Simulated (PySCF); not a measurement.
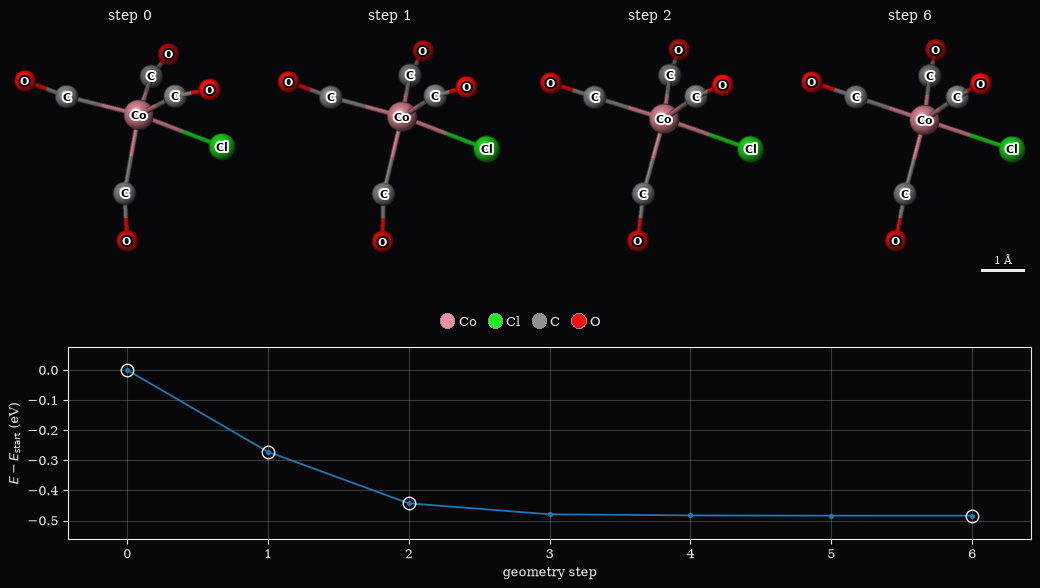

Frames of a relaxation of CoC4O4Cl, marked on the history of the run. The picture is a ball-and-stick view, seen at a tilt.

The start comes from GFN2-xTB. Its atoms were then displaced at random by about 0.03 Å.

Level of theory: PBE0-D3(BJ)/def2-SVP geometry optimisation, gas phase (PySCF 2.14.0, density-fitted response routines). 

Describe the path.

Answer. Over 6 geometry steps the energy falls by 0.484 eV. The largest move after the best rigid fit is that of an O atom, 0.32 Å. By element the largest moves are O 0.32 Å, Cl 0.25 Å, C 0.22 Å, Co 0.19 Å. Near-neighbour distances that change, for instance: C–Co 1.907 → 1.820 Å, Cl–Co 2.194 → 2.261 Å, C–Co 1.764 → 1.821 Å, C–Co 1.795 → 1.763 Å. Bond angles that change, for instance: Co–C–O 163.4° → 175.9°, Co–C–O 168.1° → 180.0°, Co–C–O 166.5° → 176.0°. From step 0 to 1: an O atom moves most (0.15 Å), energy −0.272 eV. From step 1 to 2: an O atom moves most (0.12 Å), energy −0.171 eV. From step 2 to 6: an O atom moves most (0.08 Å), energy −0.041 eV.

```csv
step,"E − E(0), eV"
0,0.0000
1,-0.2718
2,-0.4429
3,-0.4793
4,-0.4830
5,-0.4839
6,-0.4838
```

Time and hardware: the PBE0-D3(BJ)/def2-SVP geometry optimisation behind this (10 atoms in its input) needed 81 s of wall time on one thread of Intel Xeon 6975P-C, with a peak memory of 0.7 GiB. The host was shared with other jobs.
